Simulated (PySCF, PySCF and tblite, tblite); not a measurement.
# C3H6OSe: a scan of pseudorotation

Aim: follow energy and NMR parameters of C3H6OSe (`C1C[Se]CO1`) along pseudorotation.

Computed with tblite 0.8.0 (tight binding) and PySCF 2.14.0 (DFT, with response routines of our own); each step states its level. Atoms count from 0 throughout.

## (1) The starting structure

11 atoms, charge 0, multiplicity 1; geometry from: force field or distance geometry start.

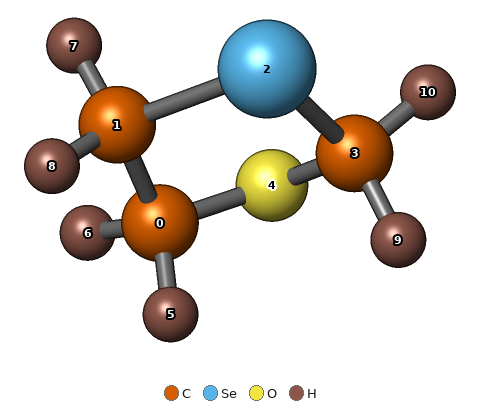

The starting geometry (carbon orange, selenium blue, oxygen yellow, hydrogen brown), atoms numbered.

## (2) GFN2-xTB relaxation, start minimum

The job: settings as JSON, then the geometry in Å.

```
{"job": {"xc": "GFN2-xTB", "basis": "xTB", "kind": "relax"}, "charge": 0, "multiplicity": 1}
C     -0.323600    -0.821700    -0.449500
C     -1.217100     0.177900     0.275800
Se    -0.005300     1.373400     1.190600
C      1.367000     0.598000     0.061300
O      0.787100    -0.154500    -0.967500
H     -0.011300    -1.632700     0.237000
H     -0.905300    -1.280400    -1.281800
H     -1.819600     0.755000    -0.434400
H     -1.867500    -0.346800     1.014500
H      2.015700    -0.066600     0.690800
H      1.985400     1.401100    -0.362600
```

Command:

```bash
> OMP_NUM_THREADS=1 python ens_run.py task.json out
```

One launch serves the whole session.

Output:

```text
step      E/eV     max force
  0    -454.60303    1.517
  1    -454.66734    0.673
  2    -454.68552    0.298
  3    -454.69340    0.237
  4    -454.70137    0.258
  5    -454.70654    0.246
  6    -454.71072    0.189
  7    -454.71314    0.164
  8    -454.71437    0.089
  9    -454.71496    0.054
 10    -454.71539    0.065
 11    -454.71588    0.082
 12    -454.71653    0.093
 13    -454.71730    0.089
 14    -454.71803    0.094
 15    -454.71865    0.081
 16    -454.71918    0.069
 17    -454.71956    0.066
 18    -454.71980    0.057
 19    -454.71992    0.041
 20    -454.72000    0.031
 21    -454.72009    0.033
 22    -454.72019    0.036
 23    -454.72028    0.035
 24    -454.72036    0.027
 25    -454.72045    0.037
 26    -454.72054    0.029
 27    -454.72062    0.025
 28    -454.72068    0.018
 29    -454.72075    0.030
 30    -454.72082    0.035
 31    -454.72092    0.034
 32    -454.72100    0.034
 33    -454.72110    0.026
 34    -454.72121    0.043
 35    -454.72133    0.044
 36    -454.72144    0.026
 37    -454.72149    0.017
 38    -454.72151    0.011
 39    -454.72153    0.014
 40    -454.72154    0.009
 41    -454.72154    0.005
 42    -454.72155    0.003
 43    -454.72155    0.002
```

Gain 0.119 eV; displacement 0.07 Å root mean square.

## (3) Relaxed scan, pseudorotation

The job: settings as JSON, then the geometry in Å.

```
{"job": {"xc": "GFN2-xTB", "basis": "xTB", "coordinate": [["phase", [0, 1, 2, 3, 4], 1]], "kind": "drive"}, "charge": 0, "multiplicity": 1}
C     -0.327985    -0.805517    -0.457214
C     -1.254368     0.155234     0.291688
Se    -0.031146     1.439615     1.153646
C      1.402454     0.571808     0.044785
O      0.751487    -0.072952    -0.978328
H      0.038792    -1.583030     0.228772
H     -0.835155    -1.274331    -1.301868
H     -1.895071     0.709975    -0.394175
H     -1.859734    -0.349457     1.041846
H      1.944558    -0.115660     0.709416
H      2.071593     1.326985    -0.364532
```

Output:

```text
point  coordinate     E/eV
  0     71.800     -454.71639
  1     89.400     -454.65252
  2    107.500     -454.57235
  3    125.900     -454.53374
  4    144.100     -454.53544
  5    162.200     -454.56096
  6    180.200     -454.59077
  7    198.300     -454.62195
  8    216.400     -454.66420
  9    234.200     -454.70924
 10    251.800     -454.71642
 11    269.400     -454.65251
 12    287.600     -454.57232
 13    305.900     -454.53376
 14    324.100     -454.53544
 15    342.200     -454.56096
 16    360.200     -454.59077
 17    378.300     -454.62194
 18    396.400     -454.66422
 19    414.200     -454.70925
```

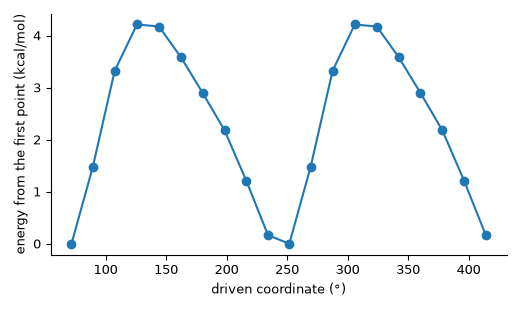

Energy along the scan.

## (4) Shieldings, coordinate held at 0.2: BHandHLYP/pcSseg-1

The job: settings as JSON, then the geometry in Å.

```
{"job": {"kind": "nmr", "xc": "BHandHLYP", "basis": "pcSseg-1", "every": 2, "pop": false}, "charge": 0, "multiplicity": 1}
C     -0.438933    -0.762697    -0.592948
C     -1.113051     0.179050     0.407760
Se    -0.035982     1.822998     0.389632
C      1.408522     0.497807     0.077731
O      0.906902    -0.391563    -0.845045
H     -0.465573    -1.789352    -0.204440
H     -0.944026    -0.743351    -1.562717
H     -2.142008     0.402091     0.134553
H     -1.083928    -0.221599     1.422783
H      1.634862     0.036920     1.050672
H      2.296296     0.972100    -0.338855
```

Output:

```text
coarse grid: 42888 points
cycle   1  E = -2594.2051315278  dE = -2.652e-01  |g| = 7.338e-01  |ddm| = 3.028e+00
cycle   2  E = -2594.2069982030  dE = -1.867e-03  |g| = 6.088e-01  |ddm| = 6.797e-01
cycle   3  E = -2594.2620728528  dE = -5.507e-02  |g| = 1.356e-01  |ddm| = 4.306e-01
cycle   4  E = -2594.2650837525  dE = -3.011e-03  |g| = 2.304e-02  |ddm| = 8.566e-02
cycle   5  E = -2594.2651601213  dE = -7.637e-05  |g| = 7.205e-03  |ddm| = 2.353e-02
cycle   6  E = -2594.2651728581  dE = -1.274e-05  |g| = 2.287e-03  |ddm| = 7.911e-03
cycle   7  E = -2594.2651740991  dE = -1.241e-06  |g| = 5.009e-04  |ddm| = 2.602e-03
final grid: 90144 points
cycle   8  E = -2594.2651575596  dE = -4.019e-08  |g| = 4.821e-04  |ddm| = 1.301e-03
cycle   9  E = -2594.2651575581  dE =  1.502e-09  |g| = 5.129e-04  |ddm| = 8.429e-04
cycle  10  E = -2594.2651575987  dE = -4.057e-08  |g| = 2.944e-05  |ddm| = 4.088e-04
cycle  11  E = -2594.2651575989  dE = -2.360e-10  |g| = 1.364e-05  |ddm| = 4.408e-05
converged SCF energy = -2594.2651575989

GIAO shielding tensors (ppm)
atom      isotropic    diamagn.    paramagn.     s11        s22        s33       span
  0 C      115.311     241.525    -126.214     70.229    112.322    163.381     93.151
  1 C      151.189     247.815     -96.626    112.867    164.983    175.716     62.849
  2 Se    1507.158    2998.476   -1491.318    927.404   1467.636   2126.433   1199.029
  3 C      108.488     242.453    -133.965     54.088    114.242    157.134    103.046
  4 O      261.707     396.097    -134.390    184.297    222.410    378.413    194.116
  5 H       27.858      28.801      -0.943     22.548     26.553     34.473     11.924
  6 H       27.879      28.695      -0.816     22.040     26.499     35.098     13.058
  7 H       29.009      29.194      -0.185     23.878     25.992     37.157     13.279
  8 H       28.715      29.940      -1.225     21.679     26.694     37.772     16.093
  9 H       27.023      28.872      -1.849     19.113     26.454     35.503     16.390
 10 H       26.551      27.923      -1.372     20.974     25.089     33.589     12.615
```

It took 8.1 s on 1 thread of Intel Xeon 6975P-C, shared host; peak memory 0.66 GiB.

Key values: HOMO -7.28 eV, LUMO 0.95 eV; dipole 1.64 D.

## (5) Shieldings, coordinate held at 71.8: BHandHLYP/pcSseg-1

The job: settings as JSON, then the geometry in Å.

```
{"job": {"kind": "nmr", "xc": "BHandHLYP", "basis": "pcSseg-1", "every": 2, "pop": false}, "charge": 0, "multiplicity": 1}
C     -0.328198    -0.817257    -0.440047
C     -1.253672     0.161834     0.280697
Se    -0.013846     1.363340     1.228732
C      1.405624     0.578236     0.038357
O      0.749829    -0.088007    -0.970021
H      0.034689    -1.581545     0.262372
H     -0.830127    -1.301638    -1.279591
H     -1.834087     0.756084    -0.425347
H     -1.915366    -0.330722     0.989992
H      2.007112    -0.089740     0.671127
H      2.022125     1.369458    -0.386539
```

Output:

```text
coarse grid: 42888 points
cycle   1  E = -2594.2128156470  dE = -2.670e-01  |g| = 7.217e-01  |ddm| = 3.032e+00
cycle   2  E = -2594.2171536928  dE = -4.338e-03  |g| = 5.828e-01  |ddm| = 6.415e-01
cycle   3  E = -2594.2672088866  dE = -5.006e-02  |g| = 1.362e-01  |ddm| = 4.047e-01
cycle   4  E = -2594.2702336542  dE = -3.025e-03  |g| = 2.220e-02  |ddm| = 8.520e-02
cycle   5  E = -2594.2703056138  dE = -7.196e-05  |g| = 7.480e-03  |ddm| = 2.352e-02
cycle   6  E = -2594.2703193375  dE = -1.372e-05  |g| = 2.244e-03  |ddm| = 8.031e-03
cycle   7  E = -2594.2703204634  dE = -1.126e-06  |g| = 4.887e-04  |ddm| = 2.526e-03
final grid: 90144 points
cycle   8  E = -2594.2703192999  dE = -3.894e-08  |g| = 4.748e-04  |ddm| = 1.216e-03
cycle   9  E = -2594.2703192994  dE =  5.202e-10  |g| = 4.991e-04  |ddm| = 8.122e-04
cycle  10  E = -2594.2703193367  dE = -3.738e-08  |g| = 2.930e-05  |ddm| = 3.898e-04
cycle  11  E = -2594.2703193370  dE = -2.237e-10  |g| = 1.316e-05  |ddm| = 4.331e-05
converged SCF energy = -2594.2703193370

GIAO shielding tensors (ppm)
atom      isotropic    diamagn.    paramagn.     s11        s22        s33       span
  0 C      111.924     243.693    -131.768     69.165    108.109    158.500     89.335
  1 C      150.815     246.456     -95.640    114.901    162.057    175.487     60.586
  2 Se    1567.052    2998.825   -1431.773   1166.634   1310.791   2223.731   1057.097
  3 C      112.421     241.753    -129.333     59.526    108.407    169.328    109.802
  4 O      256.909     396.426    -139.518    199.965    230.827    339.934    139.969
  5 H       28.670      29.550      -0.880     23.109     26.772     36.128     13.019
  6 H       27.447      28.607      -1.160     22.177     26.010     34.153     11.976
  7 H       28.888      29.240      -0.351     22.240     26.357     38.068     15.828
  8 H       29.179      29.252      -0.074     23.403     26.634     37.499     14.096
  9 H       26.923      28.530      -1.607     19.790     25.907     35.074     15.284
 10 H       26.570      27.967      -1.397     20.908     25.328     33.475     12.567
```

Wall time 7.8 s (1 thread of Intel Xeon 6975P-C, shared host); peak memory 0.79 GiB.

This run: HOMO -7.14 eV, LUMO 1.09 eV; dipole 1.45 D.

## (6) Shieldings, coordinate held at 144.1: BHandHLYP/pcSseg-1

The job: settings as JSON, then the geometry in Å.

```
{"job": {"kind": "nmr", "xc": "BHandHLYP", "basis": "pcSseg-1", "every": 2, "pop": false}, "charge": 0, "multiplicity": 1}
C     -0.371881    -0.924076    -0.394806
C     -1.163734     0.197358     0.253860
Se     0.114970     0.966475     1.533668
C      1.382305     0.599607     0.063857
O      0.976400    -0.543986    -0.612591
H     -0.373913    -1.812358     0.251762
H     -0.798863    -1.197216    -1.365372
H     -1.432830     0.976171    -0.461702
H     -2.051324    -0.165815     0.765951
H      2.388133     0.451632     0.465514
H      1.373975     1.479281    -0.597550
```

Output:

```text
coarse grid: 42888 points
cycle   1  E = -2594.2054171921  dE = -2.690e-01  |g| = 7.367e-01  |ddm| = 3.030e+00
cycle   2  E = -2594.2072342315  dE = -1.817e-03  |g| = 6.125e-01  |ddm| = 6.661e-01
cycle   3  E = -2594.2626098043  dE = -5.538e-02  |g| = 1.327e-01  |ddm| = 4.278e-01
cycle   4  E = -2594.2654997004  dE = -2.890e-03  |g| = 2.271e-02  |ddm| = 8.347e-02
cycle   5  E = -2594.2655706902  dE = -7.099e-05  |g| = 6.735e-03  |ddm| = 2.201e-02
cycle   6  E = -2594.2655814859  dE = -1.080e-05  |g| = 2.189e-03  |ddm| = 7.499e-03
cycle   7  E = -2594.2655826260  dE = -1.140e-06  |g| = 4.699e-04  |ddm| = 2.334e-03
final grid: 90144 points
cycle   8  E = -2594.2656010754  dE = -3.535e-08  |g| = 4.625e-04  |ddm| = 1.178e-03
cycle   9  E = -2594.2656010746  dE =  7.408e-10  |g| = 4.844e-04  |ddm| = 7.697e-04
cycle  10  E = -2594.2656011108  dE = -3.618e-08  |g| = 2.425e-05  |ddm| = 3.740e-04
cycle  11  E = -2594.2656011110  dE = -1.496e-10  |g| = 1.093e-05  |ddm| = 3.579e-05
converged SCF energy = -2594.2656011110

GIAO shielding tensors (ppm)
atom      isotropic    diamagn.    paramagn.     s11        s22        s33       span
  0 C      111.723     241.376    -129.653     67.292    113.102    154.776     87.484
  1 C      150.528     247.961     -97.434    119.862    160.258    171.463     51.601
  2 Se    1548.916    2998.994   -1450.078   1078.415   1418.118   2150.214   1071.800
  3 C      110.837     240.492    -129.654     55.300    111.817    165.395    110.095
  4 O      287.230     396.100    -108.870    189.916    261.317    410.456    220.540
  5 H       28.000      28.870      -0.870     22.522     26.149     35.329     12.807
  6 H       27.563      28.405      -0.843     22.328     26.255     34.105     11.777
  7 H       28.801      29.871      -1.070     21.980     26.447     37.975     15.994
  8 H       29.215      29.240      -0.025     23.997     26.146     37.503     13.506
  9 H       26.573      27.683      -1.109     20.986     25.268     33.466     12.481
 10 H       26.680      28.421      -1.742     18.899     26.343     34.797     15.898
```

It took 7.7 s on 1 thread of Intel Xeon 6975P-C, shared host; peak memory 0.8 GiB.

Key values: HOMO -7.33 eV, LUMO 0.95 eV; dipole 1.34 D.

## (7) Shieldings, coordinate held at 216.4: BHandHLYP/pcSseg-1

The job: settings as JSON, then the geometry in Å.

```
{"job": {"kind": "nmr", "xc": "BHandHLYP", "basis": "pcSseg-1", "every": 2, "pop": false}, "charge": 0, "multiplicity": 1}
C     -0.342259    -0.850452    -0.421841
C     -1.189950     0.173492     0.359844
Se     0.081995     1.354360     1.292890
C      1.415111     0.521766     0.067990
O      1.011909    -0.785938    -0.044163
H     -0.666102    -1.873649    -0.227574
H     -0.433159    -0.642539    -1.498481
H     -1.816588     0.769713    -0.302879
H     -1.814998    -0.302901     1.114672
H      2.411118     0.557181     0.505360
H      1.380214     1.071623    -0.882802
```

Output:

```text
coarse grid: 42888 points
cycle   1  E = -2594.2084593044  dE = -2.670e-01  |g| = 7.269e-01  |ddm| = 3.052e+00
cycle   2  E = -2594.2113213160  dE = -2.862e-03  |g| = 5.956e-01  |ddm| = 6.664e-01
cycle   3  E = -2594.2639082297  dE = -5.259e-02  |g| = 1.364e-01  |ddm| = 4.180e-01
cycle   4  E = -2594.2669406412  dE = -3.032e-03  |g| = 2.292e-02  |ddm| = 8.469e-02
cycle   5  E = -2594.2670163009  dE = -7.566e-05  |g| = 7.316e-03  |ddm| = 2.361e-02
cycle   6  E = -2594.2670294185  dE = -1.312e-05  |g| = 2.258e-03  |ddm| = 7.952e-03
cycle   7  E = -2594.2670306155  dE = -1.197e-06  |g| = 4.994e-04  |ddm| = 2.626e-03
final grid: 90144 points
cycle   8  E = -2594.2670096639  dE = -4.504e-08  |g| = 4.791e-04  |ddm| = 1.331e-03
cycle   9  E = -2594.2670096634  dE =  4.629e-10  |g| = 5.039e-04  |ddm| = 8.205e-04
cycle  10  E = -2594.2670097021  dE = -3.865e-08  |g| = 2.951e-05  |ddm| = 3.962e-04
cycle  11  E = -2594.2670097023  dE = -2.237e-10  |g| = 1.383e-05  |ddm| = 4.529e-05
converged SCF energy = -2594.2670097023

GIAO shielding tensors (ppm)
atom      isotropic    diamagn.    paramagn.     s11        s22        s33       span
  0 C      115.624     242.638    -127.014     70.760    108.357    167.755     96.995
  1 C      153.447     247.033     -93.586    107.544    171.119    181.678     74.134
  2 Se    1503.656    2998.074   -1494.418    956.596   1356.959   2197.412   1240.816
  3 C      109.846     243.292    -133.446     54.709    110.186    164.643    109.934
  4 O      242.859     396.288    -153.429    178.128    203.085    347.364    169.236
  5 H       27.512      28.558      -1.046     22.117     26.288     34.132     12.015
  6 H       28.439      29.371      -0.931     22.400     27.198     35.719     13.320
  7 H       28.861      29.454      -0.594     22.454     26.652     37.476     15.022
  8 H       28.885      29.244      -0.359     22.915     26.296     37.446     14.531
  9 H       26.615      28.184      -1.569     21.125     25.013     33.708     12.583
 10 H       27.148      28.907      -1.759     19.539     26.256     35.650     16.111
```

Run time: 7.6 s. Hardware: 1 thread of Intel Xeon 6975P-C, shared host; peak memory 0.8 GiB.

In short: HOMO -7.16 eV, LUMO 0.98 eV; dipole 1.70 D.

## (8) Shieldings, coordinate held at 287.6: BHandHLYP/pcSseg-1

The job: settings as JSON, then the geometry in Å.

```
{"job": {"kind": "nmr", "xc": "BHandHLYP", "basis": "pcSseg-1", "every": 2, "pop": false}, "charge": 0, "multiplicity": 1}
C     -0.442030    -0.763645    -0.561615
C     -1.176087     0.123230     0.432193
Se    -0.067443     1.744026     0.445791
C      1.436716     0.491738     0.106635
O      0.937751    -0.751186    -0.276876
H     -0.759159    -1.806582    -0.490095
H     -0.621919    -0.402367    -1.585867
H     -2.187393     0.362945     0.111599
H     -1.184911    -0.307416     1.434406
H      2.031096     0.378374     1.019356
H      2.058130     0.938611    -0.682001
```

Output:

```text
coarse grid: 42888 points
cycle   1  E = -2594.2089002664  dE = -2.772e-01  |g| = 7.310e-01  |ddm| = 3.029e+00
cycle   2  E = -2594.2114628014  dE = -2.563e-03  |g| = 6.014e-01  |ddm| = 6.528e-01
cycle   3  E = -2594.2645519502  dE = -5.309e-02  |g| = 1.329e-01  |ddm| = 4.205e-01
cycle   4  E = -2594.2674487767  dE = -2.897e-03  |g| = 2.235e-02  |ddm| = 8.351e-02
cycle   5  E = -2594.2675168000  dE = -6.802e-05  |g| = 6.672e-03  |ddm| = 2.180e-02
cycle   6  E = -2594.2675273053  dE = -1.051e-05  |g| = 2.161e-03  |ddm| = 7.429e-03
cycle   7  E = -2594.2675283977  dE = -1.092e-06  |g| = 4.647e-04  |ddm| = 2.286e-03
final grid: 90144 points
cycle   8  E = -2594.2675185008  dE = -2.801e-08  |g| = 4.600e-04  |ddm| = 1.176e-03
cycle   9  E = -2594.2675184994  dE =  1.429e-09  |g| = 4.799e-04  |ddm| = 7.605e-04
cycle  10  E = -2594.2675185352  dE = -3.580e-08  |g| = 2.450e-05  |ddm| = 3.721e-04
cycle  11  E = -2594.2675185354  dE = -1.392e-10  |g| = 9.631e-06  |ddm| = 3.286e-05
converged SCF energy = -2594.2675185354

GIAO shielding tensors (ppm)
atom      isotropic    diamagn.    paramagn.     s11        s22        s33       span
  0 C      110.695     241.997    -131.302     66.393    115.377    150.315     83.922
  1 C      150.357     247.355     -96.998    119.909    158.042    173.118     53.209
  2 Se    1581.176    2999.200   -1418.024   1203.361   1315.184   2224.983   1021.622
  3 C      113.489     239.607    -126.119     57.230    110.595    172.640    115.409
  4 O      285.993     396.044    -110.051    194.544    265.342    398.093    203.549
  5 H       27.531      28.393      -0.862     22.108     26.169     34.317     12.210
  6 H       28.193      29.087      -0.895     22.966     26.095     35.517     12.552
  7 H       29.351      29.270       0.081     23.873     26.414     37.766     13.894
  8 H       28.887      29.555      -0.667     22.223     26.276     38.163     15.939
  9 H       26.605      27.975      -1.370     19.755     25.960     34.102     14.347
 10 H       26.665      27.849      -1.184     20.683     25.374     33.938     13.254
```

Run time: 7.6 s. Hardware: 1 thread of Intel Xeon 6975P-C, shared host; peak memory 0.79 GiB.

This run: HOMO -7.26 eV, LUMO 0.99 eV; dipole 1.07 D.

## (9) Shieldings, coordinate held at 36.4: BHandHLYP/pcSseg-1

The job: settings as JSON, then the geometry in Å.

```
{"job": {"kind": "nmr", "xc": "BHandHLYP", "basis": "pcSseg-1", "every": 2, "pop": false}, "charge": 0, "multiplicity": 1}
C     -0.402597    -0.760488    -0.524553
C     -1.174825     0.217841     0.383130
Se     0.048042     1.717194     0.754114
C      1.431826     0.484578     0.020950
O      0.794161    -0.186870    -0.992818
H     -0.173142    -1.672190     0.046290
H     -0.979679    -1.030139    -1.409706
H     -2.057657     0.624092    -0.109316
H     -1.469727    -0.248313     1.322778
H      1.759335    -0.171703     0.839206
H      2.267949     1.048364    -0.388622
```

Output:

```text
coarse grid: 42888 points
cycle   1  E = -2594.2084904397  dE = -2.662e-01  |g| = 7.269e-01  |ddm| = 3.052e+00
cycle   2  E = -2594.2113636873  dE = -2.873e-03  |g| = 5.955e-01  |ddm| = 6.662e-01
cycle   3  E = -2594.2639272036  dE = -5.256e-02  |g| = 1.364e-01  |ddm| = 4.178e-01
cycle   4  E = -2594.2669580802  dE = -3.031e-03  |g| = 2.291e-02  |ddm| = 8.466e-02
cycle   5  E = -2594.2670336812  dE = -7.560e-05  |g| = 7.314e-03  |ddm| = 2.360e-02
cycle   6  E = -2594.2670467905  dE = -1.311e-05  |g| = 2.258e-03  |ddm| = 7.950e-03
cycle   7  E = -2594.2670479867  dE = -1.196e-06  |g| = 4.992e-04  |ddm| = 2.625e-03
final grid: 90144 points
cycle   8  E = -2594.2670267786  dE = -3.876e-08  |g| = 4.738e-04  |ddm| = 1.233e-03
cycle   9  E = -2594.2670267779  dE =  6.876e-10  |g| = 4.993e-04  |ddm| = 8.092e-04
cycle  10  E = -2594.2670268161  dE = -3.814e-08  |g| = 2.881e-05  |ddm| = 3.927e-04
cycle  11  E = -2594.2670268163  dE = -2.074e-10  |g| = 1.340e-05  |ddm| = 4.378e-05
converged SCF energy = -2594.2670268163

GIAO shielding tensors (ppm)
atom      isotropic    diamagn.    paramagn.     s11        s22        s33       span
  0 C      115.656     242.636    -126.981     70.658    108.457    167.851     97.193
  1 C      153.545     247.030     -93.485    107.747    171.141    181.748     74.000
  2 Se    1503.928    2998.066   -1494.138    957.171   1356.333   2198.279   1241.108
  3 C      109.811     243.291    -133.480     54.653    110.195    164.583    109.929
  4 O      242.978     396.276    -153.298    178.046    203.177    347.711    169.665
  5 H       28.446      29.387      -0.941     22.400     27.211     35.727     13.327
  6 H       27.516      28.561      -1.045     22.114     26.294     34.140     12.026
  7 H       28.895      29.247      -0.352     22.924     26.301     37.459     14.535
  8 H       28.865      29.459      -0.594     22.456     26.653     37.487     15.031
  9 H       27.147      28.907      -1.760     19.545     26.255     35.642     16.097
 10 H       26.612      28.180      -1.568     21.123     25.009     33.703     12.579
```

Wall time 7.6 s (1 thread of Intel Xeon 6975P-C, shared host); peak memory 0.8 GiB.

This run: HOMO -7.16 eV, LUMO 0.98 eV; dipole 1.70 D.

(Part 1 of 3 ends here.)
